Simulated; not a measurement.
# The network of 71SiO₂–29B₂O₃ (mol %) glass

A 71SiO₂–29B₂O₃ (mol %) glass at 2.07 g/cm³. 100 atoms were melted at 4000 K with Guillot and Sator's pair potential (2007) with the boron terms of Wang and co-workers (2018) and cooled to 300 K at 100 K/ps, and the energy was minimised. The density was set from the start.

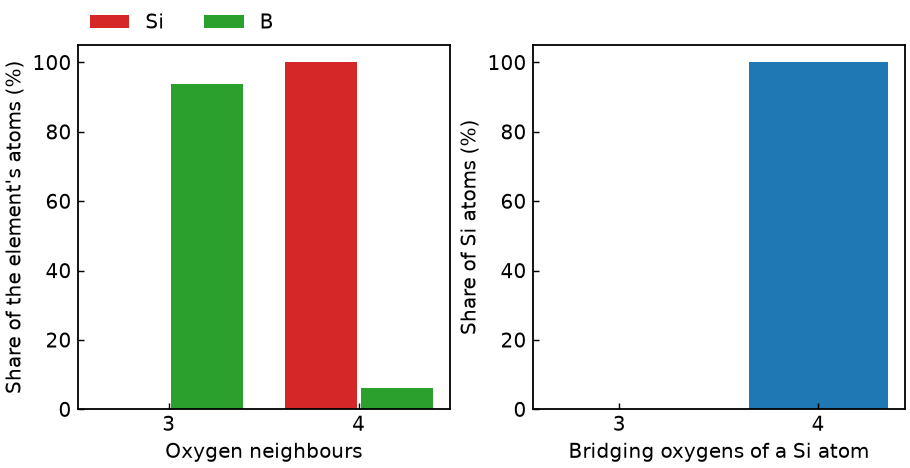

All 20 Si atoms have four oxygen neighbours. Of the 16 B atoms 15 have three oxygen neighbours and 1 has four. An oxygen bridges where it is bound to two or more Si or B atoms: all 64 oxygens do. On average a Si atom has 4.00 bridging oxygens. Neighbouring units (each a Si or B atom with its oxygens) share one corner each, never an edge.

Unless a measurement is named, the values are calculated.

Run time: 13 s on 4 threads of Arm Neoverse V1, shared host (SCF, PBE, Si5B4O16, 100 atoms, k-mesh 1×1×1, cutoff 420 eV).
